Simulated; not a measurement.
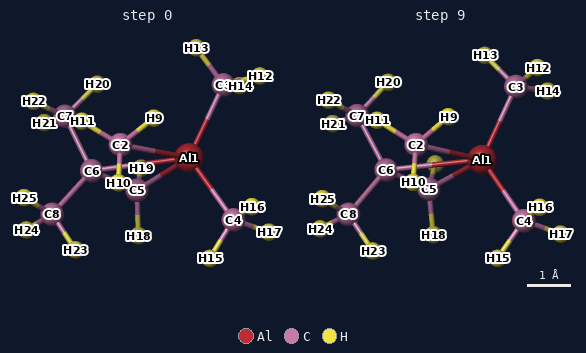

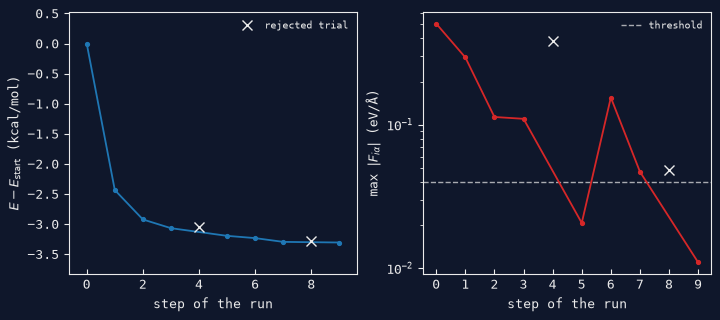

First and last geometry of a constrained relaxation of C7H17Al, with the history of the run. Style: ball-and-stick. Shown at a tilt.

The reaction that was planned forms Al1–C5, C2–C6 and breaks Al1–C2 (atoms numbered from 1 in input order).

These are results of RKS PBE0-D4/def2-SVP, not measurements. (held fixed: the distance between atoms 1 (Al) and 5 (C), the distance between atoms 2 (C) and 6 (C), the distance between atoms 1 (Al) and 2 (C), counting from 1; force threshold 0.04 eV/Å; at most 150 steps)

### What do the curves and the structures tell?

It converged. H12 moves most after the best rigid fit: 0.48 Å. By element the largest moves are H 0.48 Å, C 0.10 Å, Al 0.09 Å. Near-neighbour distances that change, for instance: Al1–C6 2.422 → 2.366 Å, Al1–C3 1.996 → 1.971 Å, Al1–C4 1.991 → 1.968 Å, C5–H19 1.084 → 1.095 Å. Bond angles that change, for instance: Al1–C5–H18 116.3° → 110.9°, Al1–C2–H11 145.2° → 140.0°, H18–C5–H19 111.6° → 115.5°. Among other motions, torsion angles change about Al1–C3 by about 25°. The energy falls by 3.31 kcal/mol in 7 accepted moves (9 points after the start). Largest force component left free by the constraints: 0.51 eV/Å at the start, 0.011 eV/Å at the end. The line search rejected the trial steps at points 4, 8 of the run, counted from 0. The forces were under the threshold at step 5 (counted from 0), but the run went on from there.

```json
{"step": "0", "E − E(0), kcal/mol": "0.00", "largest force component, eV/Å": "0.5061", "note": ""}
{"step": "1", "E − E(0), kcal/mol": "-2.43", "largest force component, eV/Å": "0.2943", "note": ""}
{"step": "2", "E − E(0), kcal/mol": "-2.92", "largest force component, eV/Å": "0.1132", "note": ""}
{"step": "3", "E − E(0), kcal/mol": "-3.07", "largest force component, eV/Å": "0.1099", "note": ""}
{"step": "4", "E − E(0), kcal/mol": "-3.04", "largest force component, eV/Å": "0.3844", "note": "rejected"}
{"step": "5", "E − E(0), kcal/mol": "-3.19", "largest force component, eV/Å": "0.0207", "note": ""}
{"step": "6", "E − E(0), kcal/mol": "-3.23", "largest force component, eV/Å": "0.1546", "note": ""}
{"step": "7", "E − E(0), kcal/mol": "-3.29", "largest force component, eV/Å": "0.0470", "note": ""}
{"step": "8", "E − E(0), kcal/mol": "-3.28", "largest force component, eV/Å": "0.0485", "note": "rejected"}
{"step": "9", "E − E(0), kcal/mol": "-3.31", "largest force component, eV/Å": "0.0110", "note": ""}
```

Time and hardware: the PBE0-D4/def2-SVP run behind this (25 atoms in its input) needed 30 s on one NVIDIA H100 GPU, with 5 threads of AMD EPYC 7R13. Command: `dft run in.yaml --threads 5 --pin off --events-out ev --progress --plain --max-ram 66560MiB --backend cuda --devices 0, --max-vram 37GiB`. The host and GPU were shared, and the program was a development build.
